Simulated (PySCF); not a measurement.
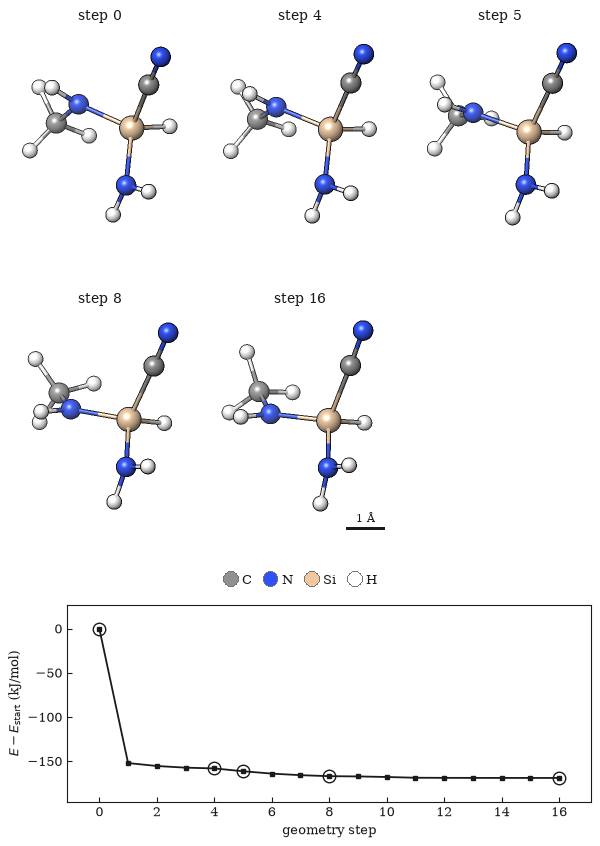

Frames of a relaxation of C₂H₇N₃Si, marked on the history of the run. A ball-and-stick model, seen from a free direction.

The start comes from GFN2-xTB. Its atoms were then displaced at random by about 0.03 Å.

Level of theory: PBE0-D3(BJ)/def2-SVP geometry optimisation, gas phase (PySCF 2.14.0, density-fitted response routines). 

**What happens along the run?**

The energy falls by 168.9 kJ/mol in 16 geometry steps. The atom that moves furthest after the best rigid fit is an H atom (1.27 Å). Largest moves by element: H 1.27 Å, N 0.74 Å, C 0.40 Å, Si 0.27 Å. Near-neighbour distances that change, for instance: H–N 0.850 → 1.013 Å, N–Si 1.833 → 1.711 Å, C–H 1.192 → 1.105 Å, C–H 1.021 → 1.103 Å. Among the angles between lasting bonds that change: Si–N–H 112.3° → 121.7°, N–Si–C 105.7° → 114.7°, N–C–H 105.0° → 113.4°. The run took 2.6 min on 1 thread of Arm Neoverse N1, on a shared host. From step 0 to 4: H atoms move most (0.20 Å), energy −158.1 kJ/mol. From step 4 to 5: an H atom moves most (0.32 Å), energy −3.18 kJ/mol. From step 5 to 8: an H atom moves most (0.63 Å), energy −5.60 kJ/mol. From step 8 to 16: an H atom moves most (0.38 Å), energy −2.00 kJ/mol.
